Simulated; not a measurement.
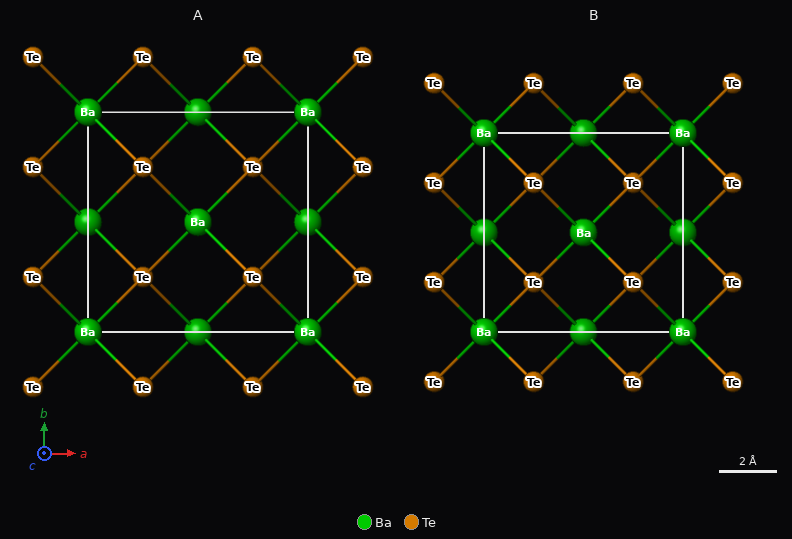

Two geometries of crystalline BaTe (a generated structure, set up in F-43m) (coarse preliminary run), drawn at one scale. One is the start of a relaxation, the other its converged end. Style: ball-and-stick. Shown: the conventional cell (4 times the calculation's cell), along the c axis. Lengths and directions refer to the drawn axes.

Theory: DFT PBE, scalar-relativistic, plane waves, PAW. (plane-wave cutoff 420 eV; k-point mesh 4 × 4 × 4; occupations gaussian; smearing width 0.1 eV; no spin polarisation; cell and atoms relaxed; force threshold 0.04 eV/Å; at most 70 steps)

Which geometry has the lower energy?

Structure A is the relaxed one. After 3 accepted moves (4 points after the start) the energy has fallen by 426 meV per atom. All forces vanish by symmetry, so only the cell relaxes. The pressure goes from 10.96 to 0.28 GPa. At 1 point the geometry stayed and the basis and grid were re-selected for the new cell (energy shift of 2.2 meV per atom at most each time). No atom moves by more than 0.005 Å relative to the cell. Cell: a = b = c 7.048 → 7.790 Å (+10.5 %). Volume +35.0 %. Near-neighbour distances that change, for instance: Ba–Te 3.052 → 3.373 Å. The space group stays F-43m (No. 216). The run took 6.4 s on 1 thread of Intel(R) Xeon(R) 6975P-C (Granite Rapids) (shared host), peak memory 0.4 GiB.
